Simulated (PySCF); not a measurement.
# Geometry relaxation, with input and output: C2H6SZn

System: C2H6SZn (ZnMe(SMe)).
Method: PBE0-D3(BJ)/def2-SVP geometry optimisation, gas phase (PySCF 2.14.0).

It belongs to a series of runs on one base structure; here: one ligand: Me to SMe.

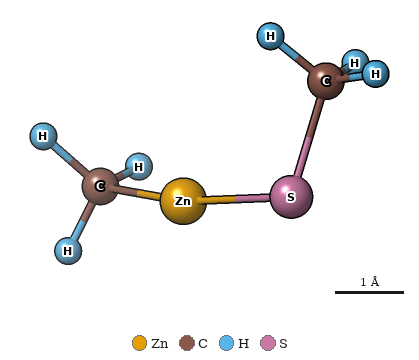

*The starting structure (ball-and-stick view, seen at a tilt). Sticks mark near contacts.*

Bond lengths as drawn: C–H 1.04 to 1.16 Å, C–S 1.79 Å, C–Zn 2.02 Å and S–Zn 2.33 Å.

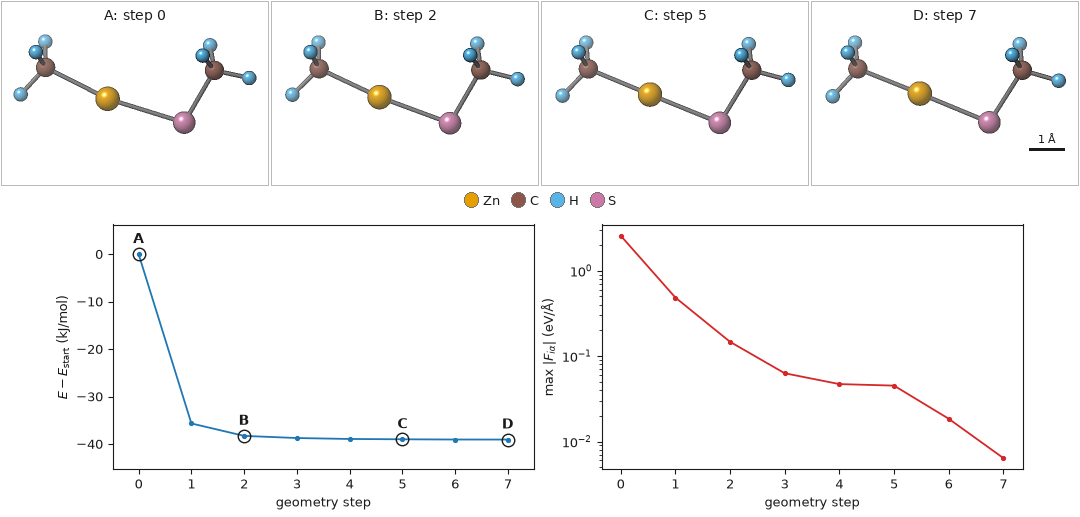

*Frames of the relaxation (ball-and-stick view, seen at a tilt) above the curves, on which the letters mark them (steps are counted from 0).*

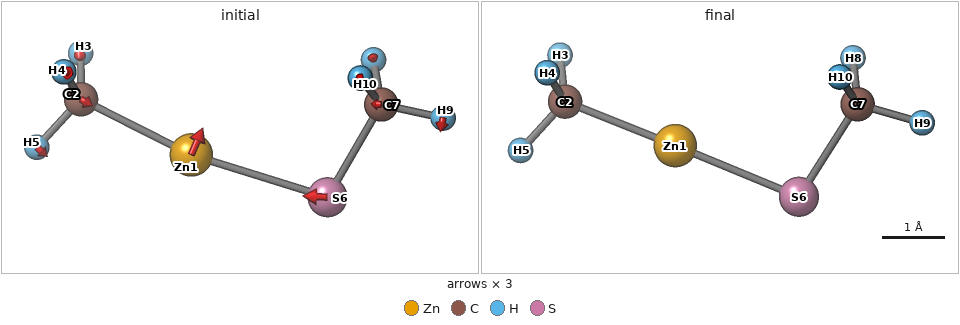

*Before (left) and after (right) the relaxation, at one scale (ball-and-stick view, seen at a tilt). The red arrows give the displacements, magnified 3 times.*

After 7 geometry steps the energy has fallen by 39.1 kJ/mol. Largest force component: 2.6 eV/Å at the start, 0.0064 eV/Å at the end. The largest move after the best rigid fit is that of Zn1, 0.17 Å. Largest moves by element: Zn 0.17 Å, S 0.14 Å, H 0.08 Å, C 0.08 Å. Among the contacts that change: Zn1–S6 2.331 → 2.188 Å, Zn1–C2 2.021 → 1.940 Å, C7–H9 1.035 → 1.099 Å, C2–H4 1.162 → 1.101 Å. Among the angles that change: C2–Zn1–S6 170.3° → 179.3°, H3–C2–H4 113.7° → 108.0°, Zn1–C2–H5 106.4° → 110.7°. (Atoms are counted from 1 in the order of the input.)

The input and output of the run follow.

## Input
```
{"job": {"xc": "PBE0", "basis": "def2-SVP", "d3": "d3bj", "grid": 1, "maxiter": 40, "shake": 0.03, "kind": "geom"}, "charge": 0, "multiplicity": 1}
Zn     0.445980    -0.886220     0.360320
C      0.316910    -0.793240     2.375250
H     -0.748080    -0.700580     2.707210
H      1.001130     0.064620     2.758500
H      0.748030    -1.712830     2.751540
S      0.313210    -0.719710    -1.960620
C     -0.371320     0.920620    -2.209230
H     -1.342700     0.999330    -1.779150
H     -0.483550     1.066040    -3.227970
H      0.245040     1.685230    -1.771450
```

The first line tells a small driver script what to run in PySCF; the rest is the geometry in Å.

Launched with:
```bash
OMP_NUM_THREADS=1 python <driver script> task.json out
```

## What the program printed
```
step   0  E = -2256.49767505  max force = 0.050208
step   1  E = -2256.51126012  max force = 0.009462
step   2  E = -2256.51225716  max force = 0.002866
step   3  E = -2256.51242948  max force = 0.001227
step   4  E = -2256.51250491  max force = 0.000916
step   5  E = -2256.51253031  max force = 0.000879
step   6  E = -2256.51254925  max force = 0.000359
step   7  E = -2256.51255201  max force = 0.000124
optimisation converged
```

## Trajectory as extended XYZ (Å, eV, eV/Å), 8 frames, from step=0 to step=7
```
10
Properties=species:S:1:pos:R:3:forces:R:3 step=0 energy=-61402.42929
Zn    0.4460   -0.8862    0.3603   -0.4240   0.4938  -0.4326
C     0.3169   -0.7932    2.3752    0.7152   1.3788  -0.6386
H    -0.7481   -0.7006    2.7072    0.7236   0.1154  -0.1052
H     1.0011    0.0646    2.7585   -1.3114  -1.1440  -0.5053
H     0.7480   -1.7128    2.7515    0.1034  -0.5829   0.3896
S     0.3132   -0.7197   -1.9606    0.5045  -0.9380   1.1695
C    -0.3713    0.9206   -2.2092    0.3990  -0.5758   2.0515
H    -1.3427    0.9993   -1.7792   -1.2155   0.1248   0.5393
H    -0.4835    1.0660   -3.2280   -0.0455   0.4237  -2.5818
H     0.2450    1.6852   -1.7714    0.5507   0.7043   0.1136
10
Properties=species:S:1:pos:R:3:forces:R:3 step=1 energy=-61402.79896
Zn    0.4255   -0.8619    0.3464   -0.2437   0.2420  -0.2958
C     0.3276   -0.7797    2.3000    0.3310  -0.3359  -0.4866
H    -0.7114   -0.6651    2.6306   -0.0847   0.0231   0.0952
H     0.9338    0.0596    2.6592   -0.0019   0.1653   0.1277
H     0.7512   -1.7051    2.7239   -0.1099   0.0383   0.0867
S     0.3325   -0.7621   -1.8805    0.1538  -0.2250   0.4263
C    -0.3702    0.9006   -2.1323   -0.1360   0.0529   0.1380
H    -1.3796    0.9992   -1.7025    0.0404  -0.0179  -0.0356
H    -0.4525    1.0416   -3.2191    0.0236   0.0497   0.0059
H     0.2678    1.6962   -1.7213    0.0275   0.0076  -0.0618
10
Properties=species:S:1:pos:R:3:forces:R:3 step=2 energy=-61402.82609
Zn    0.4022   -0.8386    0.3280   -0.1208   0.1072   0.0091
C     0.3338   -0.7769    2.2648    0.1416  -0.1474  -0.1176
H    -0.7035   -0.6610    2.6091   -0.0483   0.0051   0.0521
H     0.9257    0.0706    2.6384    0.0130   0.0496   0.0723
H     0.7462   -1.7013    2.7011   -0.0374   0.0399   0.0340
S     0.3393   -0.7763   -1.8545    0.0590  -0.0687  -0.0526
C    -0.3685    0.8906   -2.1055   -0.0613   0.0759  -0.0659
H    -1.3805    0.9890   -1.6807    0.0717  -0.0202  -0.0325
H    -0.4430    1.0389   -3.1955   -0.0031  -0.0017   0.1168
H     0.2731    1.6884   -1.7008   -0.0146  -0.0397  -0.0158
10
Properties=species:S:1:pos:R:3:forces:R:3 step=3 energy=-61402.83078
Zn    0.3842   -0.8202    0.3264   -0.0609   0.0497   0.0576
C     0.3387   -0.7807    2.2647    0.0348  -0.0200  -0.0143
H    -0.6962   -0.6676    2.6240   -0.0036  -0.0018   0.0104
H     0.9279    0.0654    2.6523    0.0008  -0.0083   0.0140
H     0.7484   -1.7067    2.6980    0.0016   0.0030   0.0015
S     0.3406   -0.7757   -1.8551    0.0298  -0.0250  -0.0631
C    -0.3690    0.8914   -2.1112   -0.0085   0.0315  -0.0525
H    -1.3807    0.9869   -1.6899    0.0175  -0.0050  -0.0059
H    -0.4410    1.0423   -3.1991   -0.0047  -0.0093   0.0492
H     0.2717    1.6882   -1.7056   -0.0068  -0.0148   0.0030
10
Properties=species:S:1:pos:R:3:forces:R:3 step=4 energy=-61402.83283
Zn    0.3632   -0.7980    0.3337   -0.0101   0.0056   0.0092
C     0.3431   -0.7863    2.2725   -0.0346   0.0298   0.0471
H    -0.6873   -0.6787    2.6492    0.0142  -0.0055  -0.0094
H     0.9340    0.0533    2.6728    0.0067  -0.0157  -0.0151
H     0.7548   -1.7178    2.6912    0.0170  -0.0147  -0.0214
S     0.3408   -0.7697   -1.8528    0.0062   0.0070  -0.0002
C    -0.3703    0.8955   -2.1240    0.0190  -0.0126  -0.0102
H    -1.3835    0.9899   -1.7091   -0.0163   0.0050   0.0092
H    -0.4373    1.0412   -3.2110   -0.0024  -0.0044  -0.0172
H     0.2671    1.6938   -1.7181    0.0004   0.0055   0.0080
10
Properties=species:S:1:pos:R:3:forces:R:3 step=5 energy=-61402.83352
Zn    0.3506   -0.7839    0.3417    0.0069  -0.0063  -0.0092
C     0.3446   -0.7904    2.2808   -0.0367   0.0283   0.0452
H    -0.6819   -0.6877    2.6688    0.0130  -0.0046  -0.0079
H     0.9403    0.0432    2.6862    0.0049  -0.0119  -0.0173
H     0.7605   -1.7275    2.6831    0.0126  -0.0120  -0.0212
S     0.3404   -0.7628   -1.8465   -0.0028   0.0160   0.0194
C    -0.3716    0.8994   -2.1338    0.0148  -0.0213   0.0041
H    -1.3872    0.9951   -1.7248   -0.0138   0.0048   0.0072
H    -0.4333    1.0367   -3.2219   -0.0002  -0.0004  -0.0243
H     0.2624    1.7011   -1.7293    0.0013   0.0074   0.0042
10
Properties=species:S:1:pos:R:3:forces:R:3 step=6 energy=-61402.83404
Zn    0.3370   -0.7674    0.3532    0.0128  -0.0076  -0.0129
C     0.3456   -0.7960    2.2925   -0.0170   0.0082   0.0131
H    -0.6756   -0.6999    2.6944    0.0049  -0.0018  -0.0003
H     0.9493    0.0294    2.7018    0.0021  -0.0011  -0.0070
H     0.7677   -1.7407    2.6704    0.0021  -0.0042  -0.0079
S     0.3394   -0.7520   -1.8352   -0.0066   0.0142   0.0185
C    -0.3737    0.9049   -2.1459    0.0023  -0.0156   0.0073
H    -1.3928    1.0033   -1.7453   -0.0028   0.0014   0.0012
H    -0.4276    1.0292   -3.2363    0.0014   0.0024  -0.0110
H     0.2554    1.7125   -1.7451    0.0009   0.0041  -0.0009
10
Properties=species:S:1:pos:R:3:forces:R:3 step=7 energy=-61402.83411
Zn    0.3359   -0.7648    0.3559    0.0061  -0.0021  -0.0042
C     0.3455   -0.7976    2.2952   -0.0035  -0.0005  -0.0015
H    -0.6744   -0.7026    2.7000    0.0007  -0.0002   0.0017
H     0.9519    0.0257    2.7045    0.0003   0.0004  -0.0009
H     0.7687   -1.7444    2.6670   -0.0008  -0.0006  -0.0007
S     0.3392   -0.7485   -1.8317   -0.0028   0.0064   0.0063
C    -0.3745    0.9065   -2.1483   -0.0012  -0.0060   0.0019
H    -1.3944    1.0056   -1.7497    0.0006   0.0000  -0.0004
H    -0.4265    1.0273   -3.2395    0.0007   0.0014  -0.0014
H     0.2532    1.7160   -1.7490    0.0000   0.0012  -0.0009
```

## Results in brief

```csv
quantity,value
outcome,converged
total energy,−2256.512552 hartree
dipole moment,1.84 D
point group,Cs
hardware,"1 CPU thread, shared host"
wall time,34 s
peak memory,0.44 GiB
```

Hardware used: one thread of Intel Xeon 6975P-C. The machine was shared with other jobs.
